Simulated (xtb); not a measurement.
# Run report: B₅H₅O (charge −2), energy and gradient calculation

B₅H₅O, charge −2, computed with GFN-FF (xtb 6.7.1).

The geometry comes from this level: GFN2-xTB.

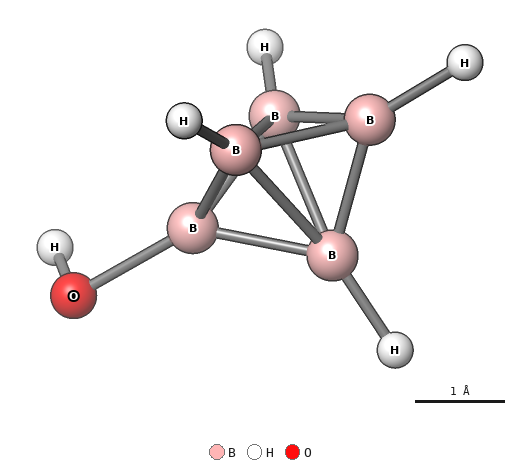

Figure 1. The structure as given in the input (ball-and-stick view, seen at a tilt). Bond lengths as drawn: B–B 1.63 to 1.89 Å, B–H 1.28 to 1.31 Å, B–O 1.64 Å and H–O 0.96 Å.

Key numbers

| quantity | value |
| --- | --- |
| outcome | converged |
| total energy | −3.030267 hartree |
| dispersion energy | −0.005785 hartree |
| largest force | 3.283 eV/Å |
| hardware | 1 thread of Arm Neoverse N1, 90 GiB of memory available, shared host |
| peak memory | 0.073 GiB |

Input file (geom.xyz)
```
11

B     -0.053780     0.457440     0.916980
B      0.484200    -1.079390    -0.013940
B      0.553400     0.435460    -0.605490
B     -0.934120    -0.907550     0.794000
B     -0.996420    -0.072400    -0.614490
H      0.122390     1.299640     1.886240
H      1.258000    -2.090750    -0.123660
O      1.552600     1.390800    -1.479830
H      1.705880     2.101830    -0.858550
H     -1.732190    -1.640550     1.534940
H     -1.959960     0.105470    -1.436190
```

Command:
```bash
xtb geom.xyz -c -2 --gfnff --grad -P 1 | tee run.log
```

What the program printed
```
* xtb version 6.7.1
   ID    Z sym.   atoms
    1    5 B      1-5
    2    1 H      6, 7, 9-11
    3    8 O      8

           -------------------------------------------------
          |                Calculation Setup                |
           -------------------------------------------------

          program call               : xtb geom.xyz -c -2 --gfnff --grad -P 1
          coordinate file            : geom.xyz
          omp threads                :                     1

molecular fragmentation (1/2 indicates fragments):
11111221112
# atoms in fragment 1/2:     8     3
 fragment masses (1/2) :       72.07        3.02
CMA distance (Bohr)    :   1.224
constraining FC (au)   :  0.0500

          ==================== Thresholds ====================
          CN  :   150.00000
          rep :   500.00000
          disp:  2500.00000
          HB1 :   250.00000
          HB2 :   450.00000

          Pauling EN used:
          Z : 1  EN :  2.20
          Z : 5  EN :  2.04
          Z : 8  EN :  3.44
          electric field strengths (au): 0.000

           -------------------------------------------------
          |           Force Field Initialization            |
           -------------------------------------------------

          distances ...
          ----------------------------------------
          generating topology and atomic info file ...
          pair mat ...
          computing topology distances matrix with Floyd-Warshall algo ...
          making topology EEQ charges ...
          #fragments for EEQ constrain: 1
          ----------------------------------------
          generating topology and atomic info file ...
          pair mat ...
          computing topology distances matrix with Floyd-Warshall algo ...
          making topology EEQ charges ...
          #fragments for EEQ constrain: 1
          rings ...
          # BATM   50
          # H in HB   0

  atom   neighbors  erfCN metchar sp-hybrid imet pi  qest     coordinates
    1  B       5    3.76   0.07         3    0    0  -0.137   -0.101629    0.864436    1.732841
    2  B       5    3.76   0.07         3    0    0  -0.137    0.915005   -2.039751   -0.026343
    3  B       4    3.43   0.03         3    0    0  -0.130    1.045774    0.822900   -1.144210
    4  B       4    3.39   0.06         3    0    0  -0.266   -1.765231   -1.715021    1.500443
    5  B       5    3.76   0.07         3    0    0  -0.137   -1.882961   -0.136816   -1.161218
    6  H       1    0.86   0.05         0    0    0  -0.156    0.231284    2.455964    3.564477
    7  H       1    0.88   0.05         0    0    0  -0.156    2.377275   -3.950945   -0.233684
    8  O       2    1.83   0.00         3    0    0  -0.566    2.933989    2.628231   -2.796473
    9  H       1    0.97   0.00         0    0    0  -0.011    3.223646    3.971883   -1.622424
   10  H       1    0.83   0.06         0    0    0  -0.149   -3.273365   -3.100190    2.900616
   11  H       1    0.88   0.05         0    0    0  -0.156   -3.703788    0.199309   -2.714006

          #atoms :   11
          #bonds :   15
          #angl  :   43
          #tors  :   153
          #nmol  :   1
          #optfrag :   1
           -------------------------------------------------
          |                   G F N - F F                   |
          |          A general generic force-field          |
          |                  Version 1.0.3                  |
           -------------------------------------------------
          Number of HB bonds (bound hydrogen)     0
          Number of HB bonds (unbound hydrogen)   0
          Number of XB bonds                      0

 E+G (total)                   0 d,  0 h,  0 min,  0.000 sec
 distance/D3 list               ...        0 min,  0.000 sec (  0.746%)
 non bonded repulsion           ...        0 min,  0.000 sec (  4.560%)
 dCN                            ...        0 min,  0.000 sec (  8.300%)
 EEQ energy and q               ...        0 min,  0.000 sec (  8.817%)
 D3                             ...        0 min,  0.000 sec (  8.041%)
 EEQ gradient                   ...        0 min,  0.000 sec (  1.998%)
 bonds                          ...        0 min,  0.000 sec (  7.052%)
 bend and torsion               ...        0 min,  0.000 sec ( 40.090%)
 bonded ATM                     ...        0 min,  0.000 sec (  3.415%)
 HB/XB (incl list setup)        ...        0 min,  0.000 sec ( 11.202%)

         :::::::::::::::::::::::::::::::::::::::::::::::::::::
         ::                     SUMMARY                     ::
         :::::::::::::::::::::::::::::::::::::::::::::::::::::
         :: total energy              -3.030266618529 Eh    ::
         :: gradient norm              0.115146605235 Eh/a0 ::
         ::.................................................::
         :: bond energy               -1.052823697960 Eh    ::
         :: angle energy               0.054955857399 Eh    ::
         :: torsion energy            -0.003431942866 Eh    ::
         :: repulsion energy           0.029660735434 Eh    ::
         :: electrostat energy        -2.053348483470 Eh    ::
         :: dispersion energy         -0.005784566160 Eh    ::
         :: HB energy                  0.000000000000 Eh    ::
         :: XB energy                  0.000000000000 Eh    ::
         :: bonded atm energy          0.000505479094 Eh    ::
         :: external energy            0.000000000000 Eh    ::
         :: add. restraining           0.000000000000 Eh    ::
         :: total charge              -2.000000000000 e     ::
         :::::::::::::::::::::::::::::::::::::::::::::::::::::

           -------------------------------------------------
          |                Property Printout                |
           -------------------------------------------------

molecular dipole:
                 x           y           z       tot (Debye)
 q only:       -0.362      -0.092       0.656       1.919

           -------------------------------------------------
          | TOTAL ENERGY               -3.030266618529 Eh   |
          | GRADIENT NORM               0.115146605235 Eh/α |
           -------------------------------------------------
########################################################################
[WARNING] Runtime exception occurred
-1- gfnff_setup: Could not read topology file.
########################################################################

------------------------------------------------------------------------
------------------------------------------------------------------------
 total:
 *  cpu-time:     0 d,  0 h,  0 min,  0.004 sec
 * ratio c/w:     1.000 speedup
 SCF:
 *  cpu-time:     0 d,  0 h,  0 min,  0.000 sec
 * ratio c/w:     1.000 speedup
```

Standard error
```
normal termination of xtb
```
